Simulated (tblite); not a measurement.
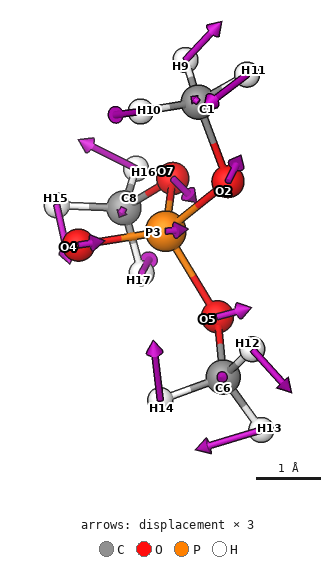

This is a relaxation of C3H9O4P. The starting structure is drawn; purple arrows show the displacements, magnified 3 times. The two geometries are superimposed by the best rigid fit.

Style: ball-and-stick. Shown from a free direction.

Method: GFN2-xTB geometry optimisation, gas phase (tblite 0.8.0). 

What happened in the run?

The largest moves after the best rigid fit, 0.38 Å, are those of H11 and H15. Largest moves by element: H 0.38 Å, O 0.22 Å, P 0.14 Å, C 0.06 Å. Among the contacts that change: P3–O5 1.618 → 1.594 Å, P3–O4 1.485 → 1.466 Å, C1–O2 1.428 → 1.419 Å, O5–C6 1.410 → 1.418 Å. Among other motions, groups turn about O5–C6 by about 30°, O7–C8 by about 30°, C1–O2 by about 25°. After 59 geometry steps the energy has fallen by 2.79 kcal/mol.

Run time: the GFN2-xTB geometry optimisation behind this (17 atoms in its input) took 0.6 s (wall time) on one thread of Intel Xeon Platinum 8375C, with a peak memory of 0.18 GiB. The host was shared with other jobs, which can slow a run.
